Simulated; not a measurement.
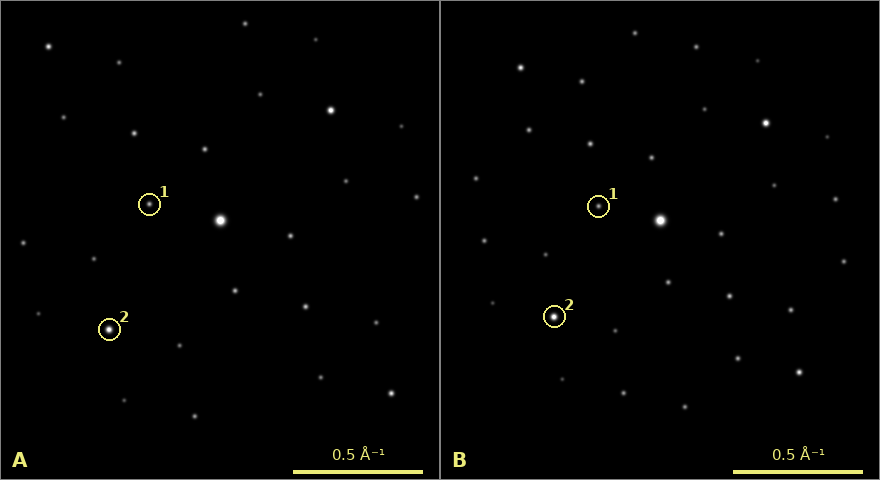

Kinematic electron diffraction patterns (300 kV, B = 0.5 Å², same scale) along [111] of the run's own cell, for the start and the end of one relaxation of CsH3Ir2 with DFT, PAW plane waves, r2scan. k mesh 5×5×5. The start is a generated model structure, and the relaxation ends in the nearest stationary point of its symmetry, not necessarily the ground state. Spot 1 is 0 -1 1 and spot 2 is 2 -2 0 in both.

Start structure:

```
CELL_PARAMETERS angstrom
0.00000 4.66457 0.00000
4.66457 0.00000 0.00000
2.33228 2.33228 -8.23335
ATOMIC_POSITIONS crystal
Cs 0.87500 0.12500 0.75000
Cs 0.12500 0.87500 0.25000
Ir 0.70600 0.45600 0.08800
Ir 0.45600 0.70600 0.58800
Ir 0.29400 0.54400 0.91200
Ir 0.54400 0.29400 0.41200
H 0.62500 0.37500 0.25000
H 0.37500 0.62500 0.75000
H 0.50000 0.50000 0.00000
H 0.50000 0.00000 0.50000
H 0.00000 0.50000 0.00000
H 0.50000 0.50000 0.50000
```

Question: Which pattern belongs to the start structure, and which to the relaxed one?

Answer: A is the start: its cell gives d(1) = 3.554 Å, d(2) = 1.649 Å and an angle of 57.4°. B is the relaxed structure, with d(1) = 4.091 Å (+15.1 %), d(2) = 1.791 Å (+8.6 %) and 55.2°.

Question: Name reflections whose intensity changes strongly on relaxation.

Answer: 1 2 -3 goes from 5.4 to 13 % of the strongest spot.

Question: Summarise the relaxation behind the change.

Answer: The volume changed by +49.1 % to 22.25 Å³ an atom; with the mean shift removed, the atoms moved by up to 0.09 Å relative to the cell; the space group stayed I4_1/amd (No. 141); the free energy fell by 860 meV an atom. Relaxed cell: a = 5.065 Å, b = 5.065 Å, c = 11.009 Å, α = 76.70°, β = 76.70°, γ = 90.00°.

Time and hardware: the run behind this (12 atoms in its input) took 2.6 min of wall time on 2 threads (processor not recorded). Command: `dft run input.yaml --threads 2 --pin off --max-ram 2560MiB --backend cpu --events-out ev --progress --plain --runs-dir out`. The program was a development build.
